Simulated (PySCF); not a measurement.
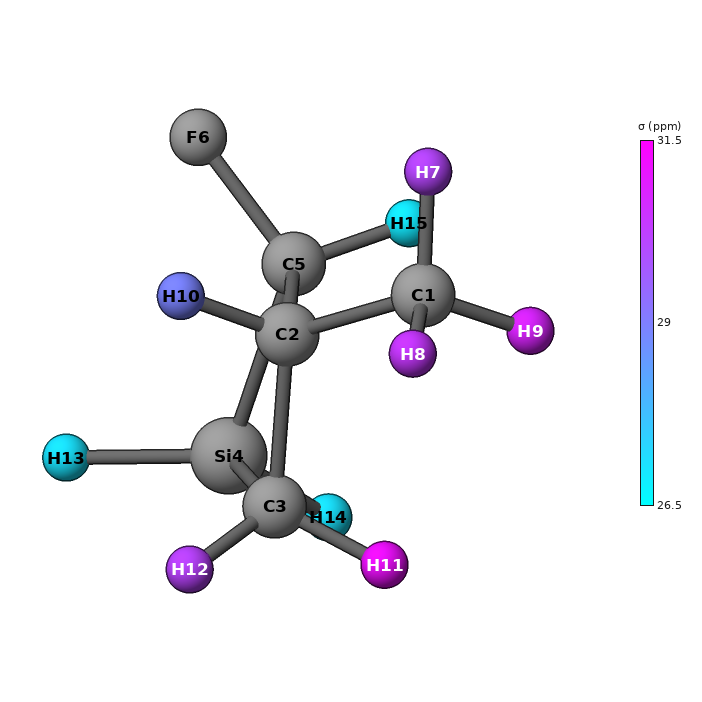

Atoms are coloured by their isotropic NMR shieldings (H only, the others grey). The computed structure is the end point of a GFN2-xTB optimisation. No frequency run is at hand to confirm it as a minimum. Method: GIAO PBE0/pcSseg-1 NMR shielding, non-relativistic, gas phase (PySCF 2.14.0).

List the isotropic NMR shieldings of the H atoms.

```csv
atom,σ (ppm)
H7,30.09
H8,30.39
H9,30.77
H10,28.91
H11,31.17
H12,30.16
H13,27.04
H14,27.03
H15,26.92
```

The geometry is semi-empirical. Around Si such bond lengths and angles can be off by a tenth of an ångström or more and by several degrees, and values that hang on the shape move with them.

The PBE0/pcSseg-1 NMR shielding run behind this (15 atoms in its input) took 17 s (wall time) on one thread of Arm Neoverse V1, with a peak memory of 0.72 GiB. The host was shared with other jobs.
